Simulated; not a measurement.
# Band structure of 1T-HgBrI monolayer

1T-HgBrI monolayer, a = 4.186 Å in the plane. These bands were calculated with the PBE functional (a plane-wave cutoff of 420 eV and 18 × 18 × 1 k-points). Zero is the top of the valence band.

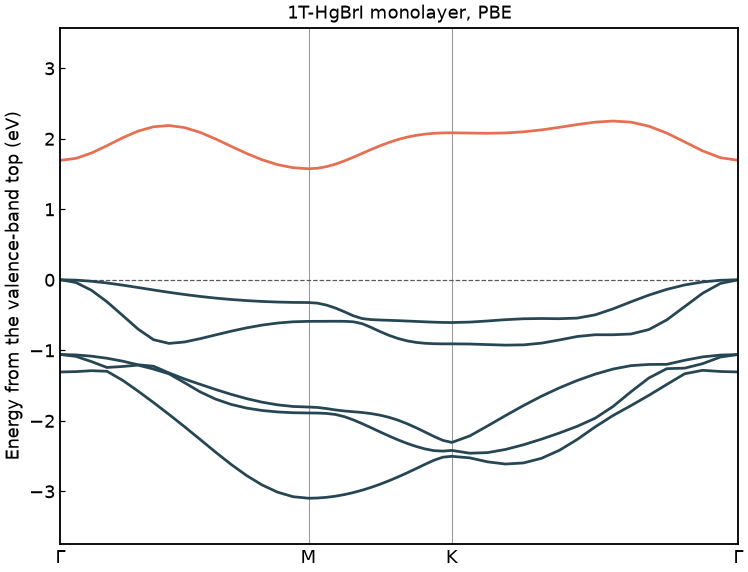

**Where on the path is the highest filled state?** At Γ.

**Where does the lowest empty state lie?** At M.

**Is the gap on this path direct, and how large is it?** Indirect, 1.57 eV; the smallest vertical gap is 1.69 eV.

Gaps from PBE tend to fall short of measured ones, often by a third or more. Spin–orbit coupling is left out.

Measured cost: 9.6 s on 2 threads of AMD EPYC 9R45 (Zen 5), shared host (SCF, bands and DOS, PBE-D3(BJ), HgIBr, 3 atoms, k-mesh 18×18×1, cutoff 420 eV).
